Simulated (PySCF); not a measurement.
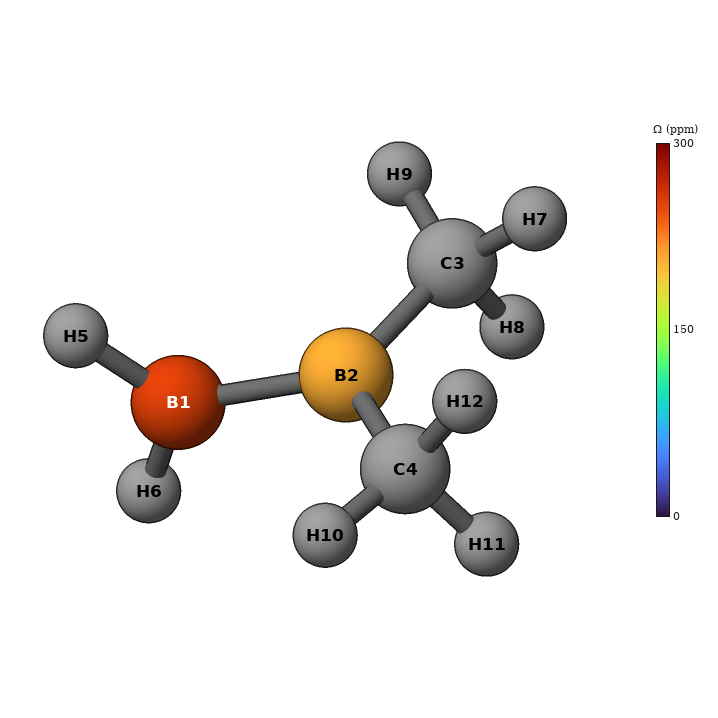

The B atoms are coloured by the span of their shielding tensor. The computed structure is the end point of a PBE0-D3(BJ)/def2-SVP optimisation. No frequency run is at hand to confirm it as a minimum. Properties computed with GIAO WP04/pcSseg-2 NMR shielding, non-relativistic, gas phase (PySCF 2.14.0). Principal shieldings σ11 ≤ σ22 ≤ σ33, span Ω = σ33 − σ11, skew κ = 3(σiso − σ22)/Ω.

Which B atom has the most anisotropic shielding?

B1, with a span of 252 ppm.

Give the shielding tensors of the B atoms.

```tsv
atom	σ11	σ22	σ33	σiso	Ω	κ
B1	−123.2	−19.6	128.7	−4.7	251.9	0.18
B2	−94.7	−37.9	111.4	−7.1	206.1	0.45
```

Shieldings and span in ppm.

Timing: the WP04/pcSseg-2 NMR shielding run behind this (12 atoms in its input) took 23 s of wall time on one thread of Arm Neoverse V1, with a peak memory of 0.89 GiB. The host was shared, so the time is rough.
